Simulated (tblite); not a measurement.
## Geometry relaxation of C₃H₁₀FNSi₂

C₃H₁₀FNSi₂, computed with GFN2-xTB geometry optimisation, gas phase (tblite 0.8.0).

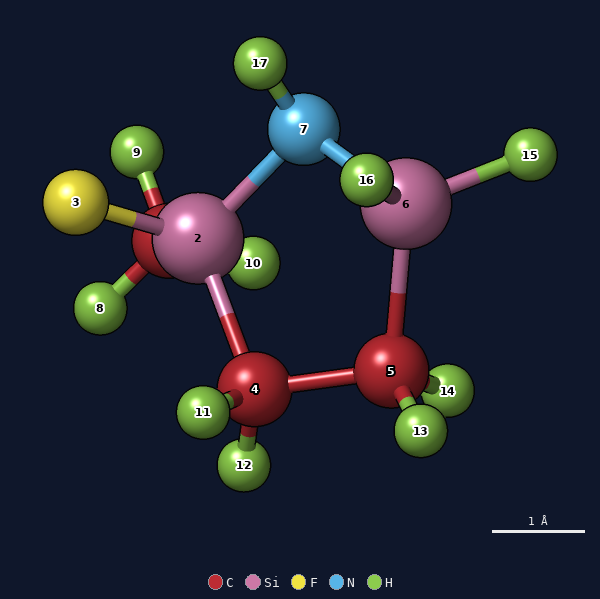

The structure as given in the input (ball-and-stick view, seen at a tilt; atoms are numbered from 1 in the order of the input).

### Results in brief

```tsv
quantity	value
outcome	converged
total energy	−618.5133 eV
hardware	1 CPU thread, shared host
wall time	1 s
peak memory	0.18 GiB
```

### Input
```
{"job": {"xc": "GFN2-xTB", "basis": "xTB", "kind": "relax"}, "charge": 0, "multiplicity": 1}
C      2.432500     0.001400     0.038700
Si     0.722500     0.414700    -0.548500
F      0.810100     1.180900    -1.933900
C     -0.380400    -1.100600    -0.765400
C     -1.405200    -1.059900     0.391600
Si    -1.630200     0.769200     0.782800
N     -0.082800     1.478600     0.530300
H      2.943300    -0.648700    -0.664700
H      3.039500     0.902400     0.153600
H      2.401700    -0.507000     1.012200
H     -0.891200    -1.041500    -1.727900
H      0.181000    -2.049100    -0.740000
H     -2.346200    -1.546600     0.112100
H     -1.004400    -1.574600     1.265100
H     -2.046900     1.009700     2.185500
H     -2.550200     1.414600    -0.162100
H     -0.200200     2.368700     0.060600
```

The first line tells a small driver script what to run in tblite; the rest is the geometry in Å.

Command:
```bash
OMP_NUM_THREADS=1 python <driver script> task.json out
```

### Log
```
step      E/eV     max force
  0    -618.06679    1.822
  1    -618.15797    0.770
  2    -618.20118    0.638
  3    -618.23761    0.619
  4    -618.29273    0.584
  5    -618.33091    0.494
  6    -618.36533    0.368
  7    -618.38881    0.426
  8    -618.41204    0.502
  9    -618.43693    0.456
 10    -618.45480    0.302
 11    -618.46541    0.734
 12    -618.47494    0.373
 13    -618.48372    0.167
 14    -618.49087    0.150
 15    -618.49470    0.134
 16    -618.49826    0.126
 17    -618.50018    0.088
 18    -618.50159    0.079
 19    -618.50298    0.090
 20    -618.50424    0.080
 21    -618.50506    0.060
 22    -618.50556    0.049
 23    -618.50601    0.062
 24    -618.50654    0.069
 25    -618.50709    0.052
 26    -618.50755    0.052
 27    -618.50796    0.046
 28    -618.50839    0.067
 29    -618.50885    0.062
 30    -618.50925    0.046
 31    -618.50961    0.052
 32    -618.51006    0.060
 33    -618.51068    0.091
 34    -618.51136    0.086
 35    -618.51183    0.044
 36    -618.51206    0.034
 37    -618.51223    0.035
 38    -618.51245    0.047
 39    -618.51270    0.042
 40    -618.51286    0.025
 41    -618.51293    0.016
 42    -618.51296    0.014
 43    -618.51299    0.014
 44    -618.51301    0.012
 45    -618.51303    0.011
 46    -618.51304    0.010
 47    -618.51306    0.013
 48    -618.51308    0.011
 49    -618.51310    0.009
 50    -618.51311    0.009
 51    -618.51312    0.008
 52    -618.51313    0.008
 53    -618.51314    0.011
 54    -618.51315    0.009
 55    -618.51316    0.006
 56    -618.51316    0.007
 57    -618.51317    0.006
 58    -618.51318    0.007
 59    -618.51319    0.006
 60    -618.51319    0.006
 61    -618.51320    0.006
 62    -618.51320    0.005
 63    -618.51321    0.005
 64    -618.51321    0.005
 65    -618.51321    0.005
 66    -618.51322    0.004
 67    -618.51322    0.005
 68    -618.51322    0.005
 69    -618.51322    0.006
 70    -618.51323    0.008
 71    -618.51324    0.010
 72    -618.51325    0.010
 73    -618.51326    0.007
 74    -618.51326    0.004
 75    -618.51327    0.005
 76    -618.51327    0.005
 77    -618.51327    0.005
 78    -618.51327    0.003
 79    -618.51328    0.003
 80    -618.51328    0.004
 81    -618.51328    0.005
 82    -618.51328    0.005
 83    -618.51329    0.006
 84    -618.51329    0.006
 85    -618.51330    0.005
 86    -618.51330    0.005
 87    -618.51330    0.004
 88    -618.51330    0.002
```

### Trajectory as extended XYZ (Å, eV, eV/Å), 6 of the 12 frames kept, from step=0 to step=88
```
17
Properties=species:S:1:pos:R:3:forces:R:3 step=0 energy=-618.06679
C     2.4325    0.0014    0.0387    0.7900  -0.1120   0.6130
Si    0.7225    0.4147   -0.5485    0.5070  -0.9200   0.3110
F     0.8101    1.1809   -1.9339    0.1290   0.6380  -1.2530
C    -0.3804   -1.1006   -0.7654   -0.0030  -0.4800   0.3390
C    -1.4052   -1.0599    0.3916    0.0200   0.0010  -0.4060
Si   -1.6302    0.7692    0.7828   -1.4850   0.3180   1.0060
N    -0.0828    1.4786    0.5303   -0.1110   0.4420  -0.4260
H     2.9433   -0.6487   -0.6647   -0.0020   0.0030   0.0390
H     3.0395    0.9024    0.1536   -0.0980  -0.2050   0.0100
H     2.4017   -0.5070    1.0122    0.0980   0.1960  -0.3780
H    -0.8912   -1.0415   -1.7279   -0.0280  -0.0940   0.0750
H     0.1810   -2.0491   -0.7400   -0.2580   0.2710  -0.1490
H    -2.3462   -1.5466    0.1121    0.2470  -0.0300   0.1170
H    -1.0044   -1.5746    1.2651   -0.0350  -0.0670  -0.0950
H    -2.0469    1.0097    2.1855    0.1590  -0.0380  -0.3240
H    -2.5502    1.4146   -0.1621   -0.1770  -0.1010   0.0290
H    -0.2002    2.3687    0.0606    0.2470   0.1770   0.4910
17
Properties=species:S:1:pos:R:3:forces:R:3 step=16 energy=-618.49826
C     2.5185    0.0091    0.0415   -0.0570   0.0200   0.0110
Si    0.7867    0.3864   -0.6315   -0.0020  -0.0700   0.0140
F     0.9961    1.1038   -2.0782    0.0440  -0.0220  -0.0690
C    -0.3948   -1.0946   -0.7585   -0.0100  -0.0410  -0.0260
C    -1.4242   -1.0231    0.3776    0.0260  -0.0230  -0.0290
Si   -1.7877    0.8000    0.7577   -0.0910   0.0390   0.0680
N    -0.2445    1.4282    0.2814    0.0150  -0.0230   0.0350
H     3.0554   -0.6459   -0.6432   -0.0680   0.0660   0.0830
H     3.1133    0.9121    0.1620   -0.0820  -0.0670   0.0090
H     2.4526   -0.4892    1.0059    0.0850   0.0530  -0.0680
H    -0.9241   -1.0380   -1.7101    0.0320   0.0080  -0.0420
H     0.1150   -2.0585   -0.7428   -0.0010   0.0070  -0.0330
H    -2.3198   -1.5881    0.1186    0.0110  -0.0050  -0.0020
H    -1.0079   -1.5014    1.2650    0.0090   0.0140   0.0210
H    -2.0285    1.0517    2.1793    0.0380   0.0300   0.0490
H    -2.8830    1.3588   -0.0423   -0.0020   0.0000  -0.0400
H    -0.0301    2.4007    0.4079    0.0520   0.0150   0.0190
17
Properties=species:S:1:pos:R:3:forces:R:3 step=32 energy=-618.51006
C     2.5010    0.0292    0.0574    0.0210   0.0020   0.0080
Si    0.7746    0.3640   -0.6408    0.0550  -0.0170   0.0180
F     1.0227    1.0401   -2.1018   -0.0090   0.0120  -0.0370
C    -0.4167   -1.1031   -0.7809    0.0140   0.0060  -0.0120
C    -1.4307   -1.0234    0.3680    0.0230  -0.0390  -0.0050
Si   -1.7865    0.8030    0.7620   -0.0300  -0.0280   0.0090
N    -0.2403    1.4171    0.2750    0.0110  -0.0400   0.0100
H     3.0560   -0.6133   -0.6204   -0.0010   0.0180   0.0230
H     3.0639    0.9518    0.1651   -0.0240  -0.0090  -0.0030
H     2.4702   -0.4573    1.0272   -0.0220   0.0200  -0.0240
H    -0.9433   -1.0342   -1.7334   -0.0060   0.0090  -0.0050
H     0.0863   -2.0710   -0.7741   -0.0190   0.0100  -0.0180
H    -2.3243   -1.5991    0.1285   -0.0260   0.0190   0.0000
H    -0.9903   -1.4959    1.2466   -0.0110   0.0030   0.0550
H    -1.9893    1.0826    2.1857   -0.0020  -0.0090   0.0080
H    -2.8805    1.3552   -0.0443   -0.0070   0.0130  -0.0110
H     0.0200    2.3664    0.4703    0.0330   0.0290  -0.0150
17
Properties=species:S:1:pos:R:3:forces:R:3 step=56 energy=-618.51316
C     2.5043    0.0457    0.0655    0.0000   0.0020  -0.0020
Si    0.7797    0.3432   -0.6500   -0.0030  -0.0050  -0.0030
F     1.0110    1.0110   -2.1194    0.0030   0.0010   0.0010
C    -0.4302   -1.1095   -0.7904   -0.0020  -0.0010   0.0030
C    -1.4323   -1.0292    0.3694   -0.0010  -0.0040  -0.0030
Si   -1.7752    0.7997    0.7644    0.0010  -0.0050  -0.0010
N    -0.2211    1.3977    0.2807    0.0010   0.0000  -0.0020
H     3.0880   -0.5914   -0.5911   -0.0020  -0.0040   0.0010
H     3.0404    0.9839    0.1703    0.0000   0.0030   0.0030
H     2.4631   -0.4255    1.0414    0.0010   0.0020  -0.0020
H    -0.9676   -1.0140   -1.7353    0.0010   0.0030   0.0050
H     0.0536   -2.0864   -0.8082   -0.0010   0.0030   0.0010
H    -2.3353   -1.5929    0.1351    0.0000  -0.0030  -0.0030
H    -0.9932   -1.5043    1.2484   -0.0020   0.0000  -0.0020
H    -1.9813    1.0715    2.1893    0.0030   0.0020   0.0020
H    -2.8610    1.3658   -0.0452    0.0010   0.0020   0.0020
H     0.0503    2.3469    0.4655   -0.0010   0.0050  -0.0010
17
Properties=species:S:1:pos:R:3:forces:R:3 step=72 energy=-618.51325
C     2.5048    0.0474    0.0677   -0.0030   0.0000   0.0000
Si    0.7804    0.3412   -0.6497    0.0010   0.0090  -0.0050
F     1.0174    1.0072   -2.1193   -0.0020  -0.0010   0.0010
C    -0.4308   -1.1100   -0.7905    0.0030   0.0030  -0.0020
C    -1.4342   -1.0305    0.3677   -0.0050   0.0020   0.0030
Si   -1.7737    0.7982    0.7674    0.0030   0.0050  -0.0020
N    -0.2228    1.3985    0.2754   -0.0010  -0.0040  -0.0010
H     3.0888   -0.5922   -0.5862    0.0000  -0.0010   0.0010
H     3.0398    0.9867    0.1689    0.0000  -0.0010   0.0010
H     2.4637   -0.4199    1.0454    0.0010   0.0000   0.0030
H    -0.9675   -1.0117   -1.7353   -0.0010   0.0000  -0.0030
H     0.0514   -2.0874   -0.8096    0.0040  -0.0040   0.0000
H    -2.3380   -1.5908    0.1291   -0.0070  -0.0030  -0.0010
H    -0.9990   -1.5104    1.2459    0.0030   0.0020   0.0030
H    -1.9701    1.0689    2.1943    0.0000  -0.0020  -0.0040
H    -2.8633    1.3673   -0.0355    0.0040  -0.0020   0.0060
H     0.0460    2.3495    0.4545   -0.0010  -0.0010   0.0000
17
Properties=species:S:1:pos:R:3:forces:R:3 step=88 energy=-618.51330
C     2.5025    0.0482    0.0705    0.0000   0.0000   0.0000
Si    0.7803    0.3419   -0.6529    0.0010  -0.0010   0.0000
F     1.0186    1.0049   -2.1232    0.0020   0.0010  -0.0010
C    -0.4299   -1.1103   -0.7925    0.0000   0.0000   0.0000
C    -1.4346   -1.0304    0.3650    0.0010   0.0000   0.0000
Si   -1.7712    0.7978    0.7697    0.0000   0.0000   0.0010
N    -0.2240    1.4002    0.2696    0.0000   0.0000  -0.0010
H     3.0875   -0.5960   -0.5782   -0.0010   0.0000   0.0000
H     3.0391    0.9867    0.1688    0.0000   0.0000  -0.0010
H     2.4578   -0.4141    1.0505   -0.0010   0.0000   0.0000
H    -0.9658   -1.0147   -1.7380    0.0000   0.0010   0.0000
H     0.0540   -2.0870   -0.8097   -0.0010   0.0000   0.0010
H    -2.3395   -1.5886    0.1247    0.0010   0.0000   0.0020
H    -1.0009   -1.5124    1.2429    0.0000   0.0000   0.0000
H    -1.9586    1.0635    2.1987    0.0000  -0.0010   0.0000
H    -2.8661    1.3705   -0.0226    0.0000  -0.0010  -0.0010
H     0.0438    2.3519    0.4466   -0.0010   0.0000   0.0000
```

Hardware: one thread of Intel Xeon Platinum 8259CL. The machine was shared with other jobs.
